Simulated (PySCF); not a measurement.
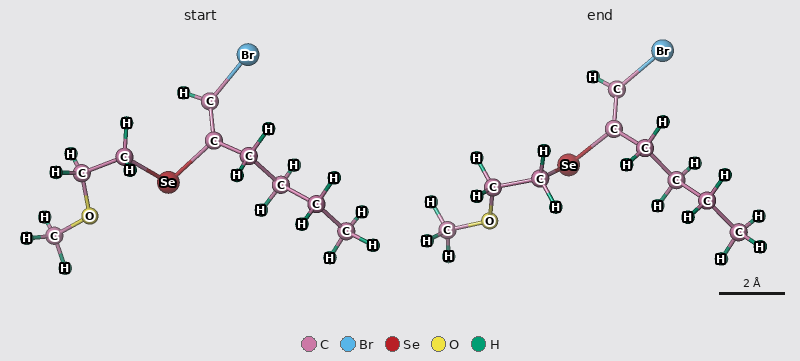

The structure of C₉H₁₇BrOSe before (left) and after (right) a relaxation, at one scale.

A ball-and-stick model, seen face on.

The start comes from GFN2-xTB. Its atoms were then displaced at random by about 0.01 Å.

Computed with PBE0-D3(BJ)/def2-SVP geometry optimisation, gas phase in PySCF 2.14.0, density-fitted response routines. 

Question: What changed between the two?

Answer: The energy falls by 42.1 kJ/mol in 9 geometry steps. An H atom moves most after the best rigid fit: 1.53 Å. By element the largest moves are H 1.53 Å, C 0.83 Å, Se 0.80 Å, Br 0.59 Å, O 0.31 Å. Near-neighbour distances that change, for instance: O–Se 2.650 → 3.035 Å, C–H 1.148 → 1.101 Å, C–H 1.055 → 1.102 Å, C–Se 1.962 → 1.917 Å. Bond angles that change, for instance: Se–C–C 104.0° → 109.2°, C–C–H 112.7° → 109.2°, C–C–C 109.7° → 113.0°. Among other motions, groups turn about C–Se by about 50°.

The PBE0-D3(BJ)/def2-SVP geometry optimisation behind this (29 atoms in its input) took 12 min on one thread of Arm Neoverse V2, with a peak memory of 2.4 GiB. The host was shared with other jobs.
